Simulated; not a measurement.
# Is the response still linear at 0.25 V/Å? 1T-FeBrI bilayer, like faces together

The dipole of a slab grows in proportion to a weak field along its normal. Does the weak-field slope carry to a strong field?

How it was computed: unnamed code, plane waves with PAW datasets (the program's set soft_2), PBE-D3(BJ); atoms held at their relaxed places, 18 Å of vacuum, dipole correction, cell area 12.71 Å², spin-polarised, 18×18 k-points, smearing 0.02585 eV. Without field the slab has no gap over 0.05 eV.

| run | field (V/Å) | dipole (e·Å) |
| --- | --- | --- |
| run 1 | −0.03 | −0.02417 |
| run 2 | 0.00 | 0.00016 |
| run 3 | 0.03 | 0.02451 |
| run 4 | 0.25 | ? |

**Question.** What value belongs in the row marked “?”, and how far can the other rows tell?

A least-squares line through the 3 rows shown has slope 0.811333 and intercept 0.000167; no row lies more than 0.00001 e·Å off it. A perfect conductor with that slope would be 180.95 × 0.81133 / 12.71 = 11.55 Å thick. At 0.25 it gives 0.811333 × 0.25 + 0.000167 = 0.20300 e·Å, beyond the rows fitted. Rounding and scatter of the rows alone allow about ±0.00006 e·Å there.

The run itself gives 0.20296 e·Å: a miss of −0.00004 e·Å. That is under 1 % of the induced dipole, so the response is still linear.

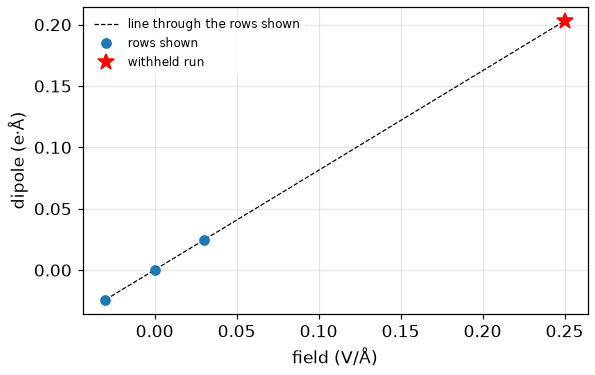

The fit and the withheld run.

**Limits.** Ions are held, so this is the electronic response. Of the series that stay linear within 1 %, this collection keeps about one in seven, and it keeps all that bend. With a small gap or none the response hangs on mesh and smearing, which were not varied here. Spin-orbit coupling is left out, which changes the bands of elements this heavy.

Measured cost of this study's runs, whether or not they are used above (PBE-D3(BJ), spin-polarised, FeIBr, 6 atoms, cutoff 420 eV), all on 4 threads of Intel Xeon Platinum 8488C (Sapphire Rapids), shared host:

| run | k-mesh | runs | wall time |
| --- | --- | --- | --- |
| cell relaxation | 12×12×1 | 1 | 5.9 min |
| SCF, bands and DOS | 18×18×1 | 2 | 66 to 67 s each |
| SCF and bands | 18×18×1 | 4 | 54 to 57 s each |
